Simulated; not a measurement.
# HfZr2: a trial structure relaxed

Aim: relax HfZr2 from this start, CaC2 type (I4/mmm, No. 139), and see where it ends.

Method: DFT PBE, scalar-relativistic, plane waves, PAW.

### 1 The system as given

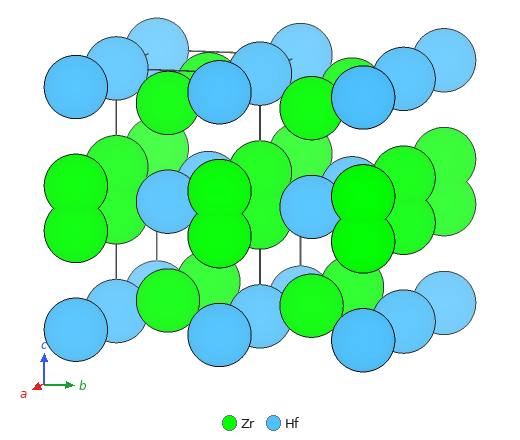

Start, viewed slightly off an axis; zirconium green, hafnium blue. 2×2×1 cells are drawn. Atoms on the faces are drawn again on the opposite ones. The cell drawn here is the conventional one.

Structure file:

```
CELL_PARAMETERS angstrom
-2.02929 2.02929 3.32824
2.02929 -2.02929 3.32824
2.02929 2.02929 -3.32824
ATOMIC_POSITIONS crystal
Zr 0.59300 0.59300 0.00000
Zr 0.40700 0.40700 0.00000
Hf 0.00000 0.00000 0.00000
```

### 2 Probe: one point at the start

File input.yaml:

```yaml
crystal:
  lattice:
    - [-2.0292895027, 2.0292895027, 3.3282434517]
    - [2.0292895027, -2.0292895027, 3.3282434517]
    - [2.0292895027, 2.0292895027, -3.3282434517]
  atoms:
    - { symbol: Zr, position: [0.593, 0.593, 0.0] }
    - { symbol: Zr, position: [0.407, 0.407, 0.0] }
    - { symbol: Hf, position: [0.0, 0.0, 0.0] }
basis:
  ecutwfc: 420
kpoints:
  mp_grid: { grid: [6, 6, 6] }
hamiltonian:
  xc: pbe
scf:
  occupations: { method: gaussian, width: 0.1 }
  lower_state_search: "off"
output:
  forces: true
  stress: true
  eigenvalues: true
```

Started as:

```sh
dft run input.yaml --threads 1 --pin off --max-ram 2560MiB --backend cpu --events-out ev --progress --plain --runs-dir out
```

The log of the run, cut to the lines that bear on the results:

```text
Warning: RAYON_NUM_THREADS=1 ignored (pool sized by the plan → 1); use --threads N
[...]
Pseudopotentials: kind: paw
Pseudopotential: Zr, paw, valence charge 12, recommended cutoff 420 eV (normal), Zr.paw
Pseudopotential: Hf, paw, valence charge 26, recommended cutoff 420 eV (normal), Hf.paw
Functional definition: PBE
[...]
Crystal: 3 atoms, lattice volume = 54.823 Å³
Basis set: ecut = 420 eV, 1079 PW (Γ), exchange–correlation on 60×60×60 points (8 copies of the dense FFT grid, shifted against one another)
Bands: 30, of which v1, the nominal top of the filled ones, is band 25 counted from 1 (24 counted from 0)
Symmetry: 16 space group operations
Space group: I4/mmm (ITA 139), of the structure as read, at distance tolerance 3.8e-5 Å
[...]
SCF iter  14: F=-24006.660403 eV  HF=-24006.660403 eV  |F-HF|=5.53e-8  |Δ(HF+E_count)|=   3.38e-7  Δρ=1.32e-5  dr2=8.76e-8  ethr=2.00e-10  ⟨swp⟩=11.4  Hψ=6663  notcnv=0
[...]
SCF converged after 14 iterations
Free energy (F): -24006.660403 eV
[...]
E sigma→0 (E₀):  -24006.653638 eV
Entropy (-TS):   -0.013529 eV (-4.510 meV/atom)
Fermi energy:    19.272642 eV
[...]
--- Forces (eV/Å), atoms counted from 1 ---
  atom   1  Zr    -0.00000000    -0.00000000   341.63002657
  atom   2  Zr     0.00000000     0.00000000  -341.63002657
  atom   3  Hf    -0.00000000     0.00000000    -0.00000000
[...]
--- Stress (GPa, compression-positive) ---
       11.919868       0.000000      -0.000000
        0.000000      11.919868      -0.000000
        0.000000       0.000000    1245.747528
  P = ⅓ Tr σ = 423.1958 GPa (4231.958 kbar)
--- Band table (eV; the first three rows and the last of 30) ---
[...]
```

Wall time 12 s (1 thread of Arm Neoverse V1, shared host); peak memory 0.36 GiB.

Read-out: pressure 423.2 GPa, largest force 341.63 eV/Å, gap on this mesh none (metal). Stress or forces are large, so a loose relaxation on a coarse mesh comes first.

(Part 1 of 3 ends here.)
